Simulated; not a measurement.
# Sr on the Ni(111) surface

Sr atoms on one face of a Ni(111) slab of four planes, one for every four atoms of the outermost plane. The atoms were relaxed with RPBE. Deeper planes are drawn paler.

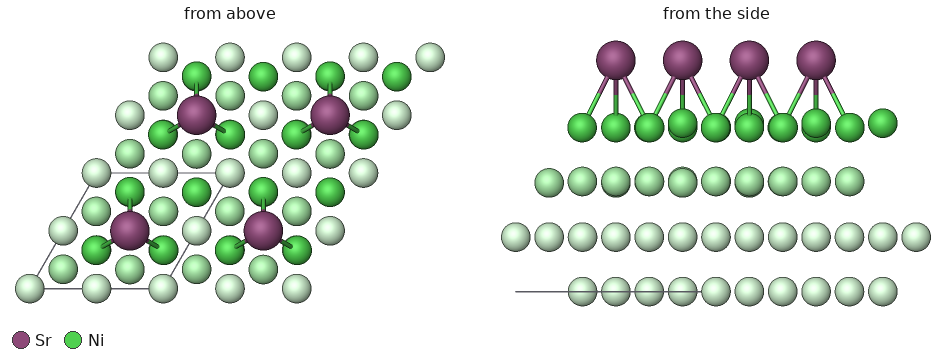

Each Sr sits in a hollow between three atoms, 2.47 Å above the outermost plane of Ni, with Sr–Ni distances of 2.90 Å. No atom of the second plane lies below it, which makes it the fcc hollow. Whether another site would be lower in energy isn't told by this run.

Cost of the run (relaxation of atoms and DOS, RPBE, spin-polarised, SrNi16, 17 atoms, k-mesh 7×7×1, cutoff 420 eV): 3.3 min of wall time on 8 threads of Intel Xeon 6975P-C (Granite Rapids), shared host.
